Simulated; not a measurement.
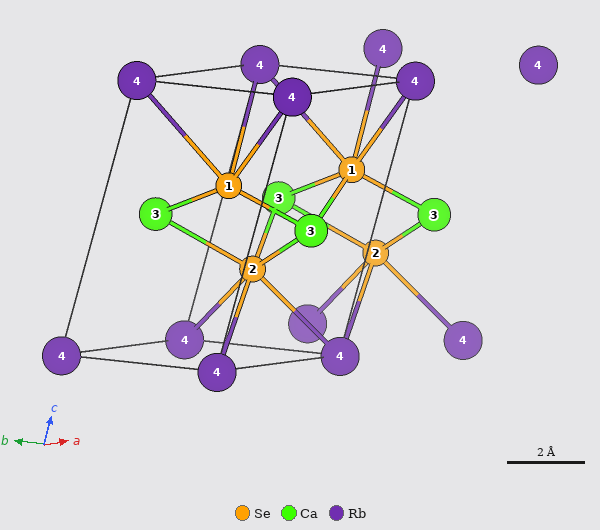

The input geometry (ball-and-stick view of the cell of the calculation, repeated 2 × 1 × 1, seen at an oblique angle; atoms are numbered from 1 in the order of the input).

Molecular dynamics, with input and output: RbCaSe2 (part 1 of 2)

System: RbCaSe2 (defect cell, 4 atoms in the cell).
Method: DFT with PBE, PAW plane waves, no spin polarisation.

The structure is a cell with a generated defect. Figures and captions count atoms from 1; the log counts them from 0 in places.

Output:
```
Warning: md: disabling space-group detection — thermal motion breaks the input geometry's symmetry, so no spatial operation reduces the k-mesh or symmetrises the density; time reversal is kept, so that k and −k are solved as one point where they differ and the mesh holds both, and exact exchange and, on two spinor components, a DFT+U term hold to it where the run has them: on two components no moment then forms, and a state that bears one, which a typed moment (crystal.atoms[].spin; refused beside efield: under a hybrid functional) reaches, can lie lower, under hf by electronvolts; crystal.symmetry.detect: false (a key that needs symmetry detection or time reversal refuses this as the deck is read) with time_reversal: false beside it drops time reversal too
Engine: dft, aarch64-unknown-linux-gnu
Pseudopotentials: kind: paw
Pseudopotential: Se, paw, valence charge 16, recommended cutoff 420 eV (normal), Se.paw
Pseudopotential: Ca, paw, valence charge 10, recommended cutoff 420 eV (normal), Ca.paw
Pseudopotential: Rb, paw, valence charge 9, recommended cutoff 420 eV (normal), Rb.paw
Functional definition: PBE
  parameter kappa = 0.804
  parameter beta = 0.06672455060314922
  exchange = pbe_x(kappa = kappa, mu = beta*pi^2/3)
  correlation = pbe_c(beta = beta)
Crystal: 4 atoms, lattice volume = 127.034 Å³
Basis set: ecut = 420 eV (smoothed over ±3.0 %; plane waves to 437.0 eV, density to 1747.9 eV), 2651 PW (Γ), exchange–correlation on 60×60×120 points (8 copies of the dense FFT grid, shifted against one another)
Bands: 31, of which v1, the nominal top of the filled ones, is band 26 counted from 1 (25 counted from 0)
Symmetry: 1 space group operations
k-points: 20 of 32 (time reversal used)
Non-local potential: Se, projectors of the file, l = 0: 2, l = 1: 2, l = 2: 3, l = 3: 1
Non-local potential: Ca, projectors of the file, l = 0: 3, l = 1: 2, l = 2: 2
Non-local potential: Rb, projectors of the file, l = 0: 3, l = 1: 2, l = 2: 2
PAW form: soft (Blöchl's): semilocal exchange-correlation on the pseudo side does not see the compensation charge
PAW one-centre angular grid: Se, 590 points (default); XC on 64 Gauss nodes
PAW one-centre angular grid: Ca, 110 points (default); XC on 64 Gauss nodes
PAW one-centre angular grid: Rb, 110 points (default); XC on 64 Gauss nodes
Initial density: superposition of atomic densities (neutral atoms: chi_scale 0, normalization atom), corrected by the library's trained network
Initial wavefunctions: pseudopotential atomic-orbital guess
Functional: x = pbe(κ = 0.804, μ = 0.2195149727645171), c = pbe(β = 0.06672455060314922)
SCF iter   1: F=—  HF=-16027.012899 eV  |F-HF|=—  |Δ(HF+E_count)|=         —  Δρ=1.77e-3  dr2=5.31e-3  ethr=1.77e-3  ⟨swp⟩=8.8  Hψ=3356  notcnv=0
preconditioner: auto → LDOS  [metal: Δε(μ)=0.097 eV  Ē_g=10.267 eV  σ=0.100 eV  W_gap=0.48  n_scr=28 (ndim 8)  ℏωp=15.1 eV  f_vac=0.096  D(μ)=3.43/eV (n_scr^D=28)  β→1.0]
SCF iter   2: F=—  HF=-16027.012157 eV  |F-HF|=—  |Δ(HF+E_count)|=   7.42e-4  Δρ=1.12e-3  dr2=2.23e-3  ethr=1.04e-5  ⟨swp⟩=2.8  Hψ=1262  notcnv=0
SCF iter   3: F=—  HF=-16027.011689 eV  |F-HF|=—  |Δ(HF+E_count)|=   4.68e-4  Δρ=2.11e-4  dr2=7.78e-5  ethr=4.37e-6  ⟨swp⟩=2.0  Hψ=813  notcnv=0
SCF iter   4: F=—  HF=-16027.011710 eV  |F-HF|=—  |Δ(HF+E_count)|=   2.12e-5  Δρ=6.80e-5  dr2=9.94e-6  ethr=1.52e-7  ⟨swp⟩=2.0  Hψ=1113  notcnv=0
SCF iter   5: F=—  HF=-16027.011714 eV  |F-HF|=—  |Δ(HF+E_count)|=   3.15e-6  Δρ=2.08e-5  dr2=7.79e-7  ethr=1.95e-8  ⟨swp⟩=2.0  Hψ=1113  notcnv=0
SCF iter   6: F=—  HF=-16027.011709 eV  |F-HF|=—  |Δ(HF+E_count)|=   4.46e-6  Δρ=7.23e-6  dr2=1.37e-7  ethr=1.53e-9  ⟨swp⟩=2.0  Hψ=1115  notcnv=0
SCF iter   7: F=—  HF=-16027.011709 eV  |F-HF|=—  |Δ(HF+E_count)|=   6.51e-8  Δρ=2.81e-6  dr2=3.94e-8  ethr=2.69e-10  ⟨swp⟩=3.0  Hψ=1156  notcnv=0
SCF iter   8: F=—  HF=-16027.011709 eV  |F-HF|=—  |Δ(HF+E_count)|=   1.98e-9  Δρ=1.23e-6  dr2=6.83e-9  ethr=7.72e-11  ⟨swp⟩=2.0  Hψ=711  notcnv=0
SCF iter   9: F=-16027.011709 eV  HF=-16027.011709 eV  |F-HF|=1.16e-9  |Δ(HF+E_count)|=  6.06e-10  Δρ=5.39e-7  dr2=1.36e-9  ethr=7.84e-12  ⟨swp⟩=4.8  Hψ=2196  notcnv=0
SCF 1 converged in 9 iterations: F = -16027.011709 eV  dr2 = 1.36e-9
  greatest PAW one-centre occupation: 1.000 electrons in one spin orbital (limit 2), on the Se atom at site 0 (counted from 0), in its partial waves of l = 2
md step     0: t =     0.00 fs  T =   225.0 K  F+E_penalty+E_count = -16027.01170919 eV  E_kin = 0.116334 eV  conserved = -16026.22773244 eV  P_inst = 3.3333 GPa  V = 127.0336 Å³  selection 1  (9 SCF iters)
Crystal: 4 atoms, lattice volume = 127.035 Å³
Initial density: handed on by an earlier stage of this run
Initial wavefunctions: those handed on with the density
iter 1 solved again at ethr=9.44e-8 eV; its pass at ethr=3.10e-3 eV (dr2=4.82e-5 eV) is discarded
SCF iter   1: F=—  HF=-16027.011117 eV  |F-HF|=—  |Δ(HF+E_count)|=         —  Δρ=1.62e-4  dr2=4.79e-5  ethr=9.44e-8  ⟨swp⟩=2.4  Hψ=3201  notcnv=0
preconditioner: auto → LDOS  [metal: Δε(μ)=0.080 eV  Ē_g=10.273 eV  σ=0.100 eV  W_gap=0.42  n_scr=28 (ndim 8)  ℏωp=15.1 eV  f_vac=0.096  D(μ)=3.70/eV (n_scr^D=28)  β→1.0]
SCF iter   2: F=—  HF=-16027.011111 eV  |F-HF|=—  |Δ(HF+E_count)|=   5.81e-6  Δρ=1.07e-4  dr2=1.58e-5  ethr=9.40e-8  ⟨swp⟩=2.0  Hψ=893  notcnv=0
SCF iter   3: F=—  HF=-16027.011102 eV  |F-HF|=—  |Δ(HF+E_count)|=   9.36e-6  Δρ=2.79e-5  dr2=3.64e-6  ethr=3.10e-8  ⟨swp⟩=2.0  Hψ=892  notcnv=0
SCF iter   4: F=—  HF=-16027.011102 eV  |F-HF|=—  |Δ(HF+E_count)|=   3.55e-9  Δρ=1.42e-5  dr2=1.06e-6  ethr=7.14e-9  ⟨swp⟩=2.0  Hψ=652  notcnv=0
SCF iter   5: F=—  HF=-16027.011102 eV  |F-HF|=—  |Δ(HF+E_count)|=   1.63e-7  Δρ=5.25e-6  dr2=1.00e-7  ethr=2.08e-9  ⟨swp⟩=1.9  Hψ=654  notcnv=0
SCF iter   6: F=—  HF=-16027.011102 eV  |F-HF|=—  |Δ(HF+E_count)|=   1.13e-8  Δρ=1.48e-6  dr2=4.23e-9  ethr=1.97e-10  ⟨swp⟩=2.0  Hψ=896  notcnv=0
SCF iter   7: F=-16027.011102 eV  HF=-16027.011102 eV  |F-HF|=9.64e-11  |Δ(HF+E_count)|=   1.06e-9  Δρ=4.55e-7  dr2=3.21e-10  ethr=7.84e-12  ⟨swp⟩=4.4  Hψ=2250  notcnv=0
SCF 2 converged in 7 iterations: F = -16027.011102 eV  dr2 = 3.21e-10
md step     1: t =     0.50 fs  T =   226.0 K  F+E_penalty+E_count = -16027.01110177 eV  E_kin = 0.116869 eV  conserved = -16026.22773225 eV  P_inst = 3.3367 GPa  V = 127.0353 Å³  selection 1  (7 SCF iters)
[... from here on the SCF iterations and repeated set-up lines of each step are left out, up to the last step ...]
SCF 3 converged in 7 iterations: F = -16027.010509 eV  dr2 = 3.02e-10
md step     2: t =     1.00 fs  T =   219.4 K  F+E_penalty+E_count = -16027.01050916 eV  E_kin = 0.113430 eV  conserved = -16026.22773244 eV  P_inst = 3.3374 GPa  V = 127.0338 Å³  selection 1  (7 SCF iters)
SCF 4 converged in 7 iterations: F = -16027.010216 eV  dr2 = 2.99e-10
md step     3: t =     1.50 fs  T =   211.7 K  F+E_penalty+E_count = -16027.01021646 eV  E_kin = 0.109438 eV  conserved = -16026.22773199 eV  P_inst = 3.3363 GPa  V = 127.0325 Å³  selection 1  (7 SCF iters)
SCF 5 converged in 7 iterations: F = -16027.010756 eV  dr2 = 4.27e-10
md step     4: t =     2.00 fs  T =   219.3 K  F+E_penalty+E_count = -16027.01075582 eV  E_kin = 0.113408 eV  conserved = -16026.22773234 eV  P_inst = 3.3335 GPa  V = 127.0539 Å³  selection 1  (7 SCF iters)
SCF 6 converged in 5 iterations: F = -16027.011510 eV  dr2 = 4.23e-10
md step     5: t =     2.50 fs  T =   208.7 K  F+E_penalty+E_count = -16027.01150991 eV  E_kin = 0.107904 eV  conserved = -16026.22773229 eV  P_inst = 3.3191 GPa  V = 127.0875 Å³  selection 1  (5 SCF iters)
SCF 7 converged in 3 iterations: F = -16027.012368 eV  dr2 = 1.00e-9
md step     6: t =     3.00 fs  T =   229.8 K  F+E_penalty+E_count = -16027.01236833 eV  E_kin = 0.118795 eV  conserved = -16026.22773327 eV  P_inst = 3.3158 GPa  V = 127.1302 Å³  selection 1  (3 SCF iters)
SCF 8 converged in 3 iterations: F = -16027.013772 eV  dr2 = 1.37e-9
md step     7: t =     3.50 fs  T =   227.5 K  F+E_penalty+E_count = -16027.01377197 eV  E_kin = 0.117620 eV  conserved = -16026.22773297 eV  P_inst = 3.2975 GPa  V = 127.1854 Å³  selection 1  (3 SCF iters)
SCF 9 converged in 5 iterations: F = -16027.015902 eV  dr2 = 1.40e-9
md step     8: t =     4.00 fs  T =   228.4 K  F+E_penalty+E_count = -16027.01590188 eV  E_kin = 0.118095 eV  conserved = -16026.22773420 eV  P_inst = 3.2745 GPa  V = 127.2559 Å³  selection 1  (5 SCF iters)
SCF 10 converged in 5 iterations: F = -16027.018936 eV  dr2 = 6.00e-10
md step     9: t =     4.50 fs  T =   222.6 K  F+E_penalty+E_count = -16027.01893559 eV  E_kin = 0.115084 eV  conserved = -16026.22773492 eV  P_inst = 3.2399 GPa  V = 127.3493 Å³  selection 1  (5 SCF iters)
SCF 11 converged in 7 iterations: F = -16027.022746 eV  dr2 = 4.02e-10
md step    10: t =     5.00 fs  T =   218.3 K  F+E_penalty+E_count = -16027.02274560 eV  E_kin = 0.112878 eV  conserved = -16026.22773728 eV  P_inst = 3.1985 GPa  V = 127.4640 Å³  selection 1  (7 SCF iters)
SCF 12 converged in 3 iterations: F = -16027.026950 eV  dr2 = 2.98e-10
md step    11: t =     5.50 fs  T =   225.3 K  F+E_penalty+E_count = -16027.02694977 eV  E_kin = 0.116464 eV  conserved = -16026.22773681 eV  P_inst = 3.1581 GPa  V = 127.5885 Å³  selection 1  (3 SCF iters)
SCF 13 converged in 4 iterations: F = -16027.031384 eV  dr2 = 1.67e-9
md step    12: t =     6.00 fs  T =   260.2 K  F+E_penalty+E_count = -16027.03138375 eV  E_kin = 0.134535 eV  conserved = -16026.22773791 eV  P_inst = 3.1286 GPa  V = 127.7145 Å³  selection 1  (4 SCF iters)
SCF 14 converged in 3 iterations: F = -16027.036431 eV  dr2 = 3.67e-9
md step    13: t =     6.50 fs  T =   262.9 K  F+E_penalty+E_count = -16027.03643133 eV  E_kin = 0.135908 eV  conserved = -16026.22774168 eV  P_inst = 3.0770 GPa  V = 127.8678 Å³  selection 1  (3 SCF iters)
SCF 15 converged in 5 iterations: F = -16027.041721 eV  dr2 = 6.26e-10
md step    14: t =     7.00 fs  T =   284.6 K  F+E_penalty+E_count = -16027.04172094 eV  E_kin = 0.147174 eV  conserved = -16026.22774072 eV  P_inst = 3.0303 GPa  V = 128.0328 Å³  selection 1  (5 SCF iters)
SCF 16 converged in 5 iterations: F = -16027.046991 eV  dr2 = 7.25e-10
md step    15: t =     7.50 fs  T =   249.6 K  F+E_penalty+E_count = -16027.04699108 eV  E_kin = 0.129028 eV  conserved = -16026.22774205 eV  P_inst = 2.9581 GPa  V = 128.2033 Å³  selection 1  (5 SCF iters)
SCF 17 converged in 4 iterations: F = -16027.052416 eV  dr2 = 9.32e-10
md step    16: t =     8.00 fs  T =   235.2 K  F+E_penalty+E_count = -16027.05241558 eV  E_kin = 0.121607 eV  conserved = -16026.22774351 eV  P_inst = 2.8905 GPa  V = 128.3919 Å³  selection 1  (4 SCF iters)
SCF 18 converged in 5 iterations: F = -16027.057930 eV  dr2 = 5.42e-10
md step    17: t =     8.50 fs  T =   271.8 K  F+E_penalty+E_count = -16027.05792970 eV  E_kin = 0.140525 eV  conserved = -16026.22774607 eV  P_inst = 2.8422 GPa  V = 128.5926 Å³  selection 1  (5 SCF iters)
SCF 19 converged in 5 iterations: F = -16027.063475 eV  dr2 = 4.42e-10
md step    18: t =     9.00 fs  T =   244.8 K  F+E_penalty+E_count = -16027.06347454 eV  E_kin = 0.126587 eV  conserved = -16026.22774538 eV  P_inst = 2.7641 GPa  V = 128.8045 Å³  selection 1  (5 SCF iters)
SCF 20 converged in 5 iterations: F = -16027.069336 eV  dr2 = 5.96e-10
md step    19: t =     9.50 fs  T =   258.6 K  F+E_penalty+E_count = -16027.06933596 eV  E_kin = 0.133715 eV  conserved = -16026.22774893 eV  P_inst = 2.7001 GPa  V = 129.0275 Å³  selection 1  (5 SCF iters)
SCF 21 converged in 10 iterations: F = -16027.075580 eV  dr2 = 8.91e-10
md step    20: t =    10.00 fs  T =   266.6 K  F+E_penalty+E_count = -16027.07558001 eV  E_kin = 0.137846 eV  conserved = -16026.22774895 eV  P_inst = 2.6320 GPa  V = 129.2521 Å³  selection 2  (10 SCF iters)
SCF 22 converged in 7 iterations: F = -16027.082084 eV  dr2 = 1.49e-9
md step    21: t =    10.50 fs  T =   283.2 K  F+E_penalty+E_count = -16027.08208443 eV  E_kin = 0.146402 eV  conserved = -16026.22775298 eV  P_inst = 2.5648 GPa  V = 129.4859 Å³  selection 2  (7 SCF iters)
SCF 23 converged in 5 iterations: F = -16027.088946 eV  dr2 = 2.39e-9
md step    22: t =    11.00 fs  T =   261.4 K  F+E_penalty+E_count = -16027.08894631 eV  E_kin = 0.135143 eV  conserved = -16026.22775501 eV  P_inst = 2.4751 GPa  V = 129.7427 Å³  selection 2  (5 SCF iters)
SCF 24 converged in 3 iterations: F = -16027.096298 eV  dr2 = 3.55e-9
md step    23: t =    11.50 fs  T =   281.9 K  F+E_penalty+E_count = -16027.09629797 eV  E_kin = 0.145775 eV  conserved = -16026.22776229 eV  P_inst = 2.3954 GPa  V = 130.0296 Å³  selection 2  (3 SCF iters)
SCF 25 converged in 5 iterations: F = -16027.104001 eV  dr2 = 4.32e-10
md step    24: t =    12.00 fs  T =   317.2 K  F+E_penalty+E_count = -16027.10400082 eV  E_kin = 0.164002 eV  conserved = -16026.22776497 eV  P_inst = 2.3152 GPa  V = 130.3436 Å³  selection 2  (5 SCF iters)
SCF 26 converged in 3 iterations: F = -16027.111808 eV  dr2 = 1.80e-9
md step    25: t =    12.50 fs  T =   291.0 K  F+E_penalty+E_count = -16027.11180809 eV  E_kin = 0.150470 eV  conserved = -16026.22777107 eV  P_inst = 2.2033 GPa  V = 130.6852 Å³  selection 2  (3 SCF iters)
SCF 27 converged in 3 iterations: F = -16027.119549 eV  dr2 = 1.32e-9
md step    26: t =    13.00 fs  T =   312.7 K  F+E_penalty+E_count = -16027.11954907 eV  E_kin = 0.161671 eV  conserved = -16026.22776914 eV  P_inst = 2.1092 GPa  V = 131.0419 Å³  selection 2  (3 SCF iters)
SCF 28 converged in 6 iterations: F = -16027.126916 eV  dr2 = 3.98e-9
md step    27: t =    13.50 fs  T =   298.4 K  F+E_penalty+E_count = -16027.12691628 eV  E_kin = 0.154277 eV  conserved = -16026.22776740 eV  P_inst = 2.0041 GPa  V = 131.3865 Å³  selection 2  (6 SCF iters)
SCF 29 converged in 6 iterations: F = -16027.134134 eV  dr2 = 2.87e-10
md step    28: t =    14.00 fs  T =   268.5 K  F+E_penalty+E_count = -16027.13413392 eV  E_kin = 0.138812 eV  conserved = -16026.22777281 eV  P_inst = 1.8903 GPa  V = 131.7463 Å³  selection 2  (6 SCF iters)
SCF 30 converged in 6 iterations: F = -16027.141447 eV  dr2 = 2.81e-9
md step    29: t =    14.50 fs  T =   258.8 K  F+E_penalty+E_count = -16027.14144705 eV  E_kin = 0.133795 eV  conserved = -16026.22777554 eV  P_inst = 1.7789 GPa  V = 132.1345 Å³  selection 2  (6 SCF iters)
Crystal: 4 atoms, lattice volume = 132.528 Å³
Basis set: ecut = 420 eV (smoothed over ±3.0 %; plane waves to 437.0 eV, density to 1747.9 eV), 2749 PW (Γ), exchange–correlation on 64×60×120 points (8 copies of the dense FFT grid, shifted against one another)
iter 1 solved again at ethr=2.14e-7 eV; its pass at ethr=3.10e-3 eV (dr2=1.09e-4 eV) is discarded
SCF iter   1: F=—  HF=-16027.148682 eV  |F-HF|=—  |Δ(HF+E_count)|=         —  Δρ=2.16e-4  dr2=1.08e-4  ethr=2.14e-7  ⟨swp⟩=2.4  Hψ=3298  notcnv=0
preconditioner: auto → LDOS  [metal: Δε(μ)=0.069 eV  Ē_g=10.189 eV  σ=0.100 eV  W_gap=0.37  n_scr=28 (ndim 8)  ℏωp=14.8 eV  f_vac=0.104  D(μ)=3.91/eV (n_scr^D=28)  β→1.0]
SCF iter   2: F=—  HF=-16027.148652 eV  |F-HF|=—  |Δ(HF+E_count)|=   3.01e-5  Δρ=1.24e-4  dr2=2.02e-5  ethr=2.12e-7  ⟨swp⟩=2.0  Hψ=932  notcnv=0
SCF iter   3: F=—  HF=-16027.148643 eV  |F-HF|=—  |Δ(HF+E_count)|=   8.37e-6  Δρ=3.47e-5  dr2=2.95e-6  ethr=3.95e-8  ⟨swp⟩=2.0  Hψ=932  notcnv=0
SCF iter   4: F=—  HF=-16027.148642 eV  |F-HF|=—  |Δ(HF+E_count)|=   1.12e-6  Δρ=1.26e-5  dr2=7.34e-7  ethr=5.79e-9  ⟨swp⟩=2.1  Hψ=803  notcnv=0
SCF iter   5: F=—  HF=-16027.148642 eV  |F-HF|=—  |Δ(HF+E_count)|=   5.31e-8  Δρ=6.36e-6  dr2=2.34e-7  ethr=1.44e-9  ⟨swp⟩=2.4  Hψ=1142  notcnv=0
SCF iter   6: F=—  HF=-16027.148642 eV  |F-HF|=—  |Δ(HF+E_count)|=   3.84e-8  Δρ=2.52e-6  dr2=2.82e-8  ethr=4.58e-10  ⟨swp⟩=2.8  Hψ=1137  notcnv=0
SCF iter   7: F=-16027.148642 eV  HF=-16027.148642 eV  |F-HF|=1.02e-9  |Δ(HF+E_count)|=   2.65e-9  Δρ=9.42e-7  dr2=2.54e-9  ethr=7.84e-12  ⟨swp⟩=3.0  Hψ=2511  notcnv=0
SCF 31 converged in 7 iterations: F = -16027.148642 eV  dr2 = 2.54e-9
md step    30: t =    15.00 fs  T =   259.6 K  F+E_penalty+E_count = -16027.14864192 eV  E_kin = 0.134235 eV  conserved = -16026.22777492 eV  P_inst = 1.6716 GPa  V = 132.5276 Å³  selection 2  (7 SCF iters)
Basis set: ecut = 420 eV, 2605 PW (Γ), exchange–correlation on 60×60×120 points (8 copies of the dense FFT grid, shifted against one another)
Initial wavefunctions: pseudopotential atomic-orbital guess (no wavefunctions were taken with the density)
iter 1 solved again at ethr=1.67e-7 eV; its pass at ethr=3.10e-3 eV (dr2=8.50e-5 eV) is discarded
SCF iter   1: F=—  HF=-16027.148655 eV  |F-HF|=—  |Δ(HF+E_count)|=         —  Δρ=1.26e-6  dr2=2.60e-9  ethr=1.67e-7  ⟨swp⟩=3.0  Hψ=4806  notcnv=0
eigensolver tolerance schedule: the retry pair's looser diagonalisation over-reported the residual by 32689.96 of it (diagonalisation noise at an unbounded share of the residual, at the tolerance the schedule requests for it); recorded, not acted on — ethr = c·dr2/N_el stays at c = 1.0e-1
preconditioner: auto → LDOS  [metal: Δε(μ)=0.070 eV  Ē_g=10.186 eV  σ=0.100 eV  W_gap=0.37  n_scr=28 (ndim 8)  ℏωp=14.8 eV  f_vac=0.103  D(μ)=3.90/eV (n_scr^D=28)  β→1.0]
SCF iter   2: F=—  HF=-16027.148647 eV  |F-HF|=—  |Δ(HF+E_count)|=   7.72e-6  Δρ=6.80e-7  dr2=1.38e-9  ethr=5.10e-12  ⟨swp⟩=6.0  Hψ=2912  notcnv=0
SCF iter   3: F=-16027.148647 eV  HF=-16027.148647 eV  |F-HF|=3.75e-10  |Δ(HF+E_count)|=  1.82e-10  Δρ=3.13e-7  dr2=4.65e-10  ethr=2.70e-12  ⟨swp⟩=2.0  Hψ=1962  notcnv=0
SCF 32 converged in 3 iterations: F = -16027.148647 eV  dr2 = 4.65e-10
```

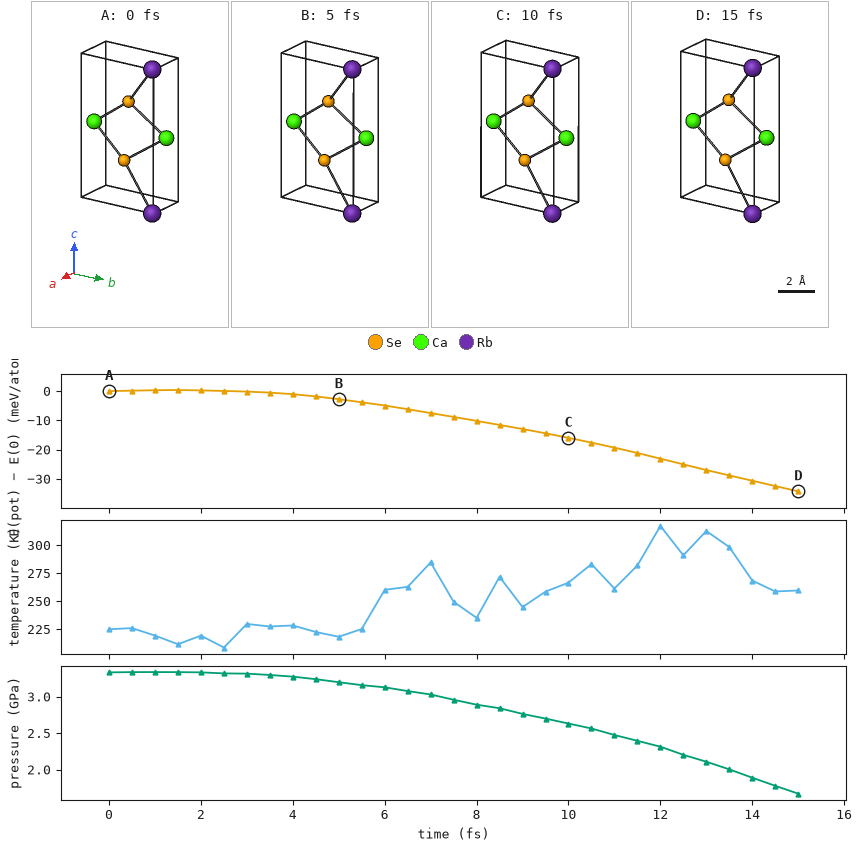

Frames of the molecular dynamics (ball-and-stick, simulation cell, seen slightly off an axis) above the curves, on which the letters mark them. The trajectory kept here has 31 frames over 15 fs. The temperature starts at 225 K, ranges from 209 to 317 K and averages 272 K over the second half. The potential energy ends 34.2 meV/atom below its first value. The conserved quantity stays within 0.011 meV/atom. With the common drift removed, the root-mean-square displacement is 0.04 Å.

```
SCF converged after 3 iterations
Free energy (F): -16027.148647 eV
Harris-Foulkes:  -16027.148647 eV  (|F-HF|=3.75e-10)
Internal energy: -16027.129152 eV  (E = F + TS)
E sigma→0 (E₀):  -16027.138900 eV
Entropy (-TS):   -0.019495 eV (-4.874 meV/atom)
Fermi energy:    4.697677 eV
--- Per-component energies (eV) ---
  E_band       = -1046.645887
  E_kinetic    = 710.903549
  E_local      = -7491.959937  (includes V_loc(G=0)·N_el)
  E_nonlocal   = -955.698670
  E_hartree    = 3429.630630
  E_xc         = -477.953084
  E_vxc        = -506.648377  (∫ρ·V_xc dr)
  E_paw        = -7298.374236  (= ΣΔE_a)
  E_vpaw       = 337.497473  (= ΣTr[D̂ρ^β])
  E_aug_tail   = -0.001199  (compensation charges beyond the density's cutoff)
  E_ewald      = -3943.676205
  E_smearing   = -0.019495  (= −TS)
  E_closure    = 0.000000  (closes the sum)
  Σ components = -16027.148647   (vs F -16027.148647, Δ=0.00e0)
--- Forces (eV/Å), atoms counted from 1 ---
  atom   1  Se    -0.55951093     0.43050233     1.02601360
  atom   2  Se    -0.32040242     0.04759666    -0.54231111
  atom   3  Ca     0.82960600    -0.53849247    -0.23121466
  atom   4  Rb     0.05030396     0.06039819    -0.25247905
  max |Σ_I F_I| component: 8.78e-6 eV/Å
```

Cost: the run behind this (4 atoms in its input) needed 2.8 min of wall time on 2 threads of Arm Neoverse N1, with a peak memory of 0.5 GiB. Command: `dft run input.yaml --threads 2 --pin off --max-ram 2560MiB --backend cpu --events-out ev --progress --plain --runs-dir out`. The host was shared, so the time is rough. The program was a development build.
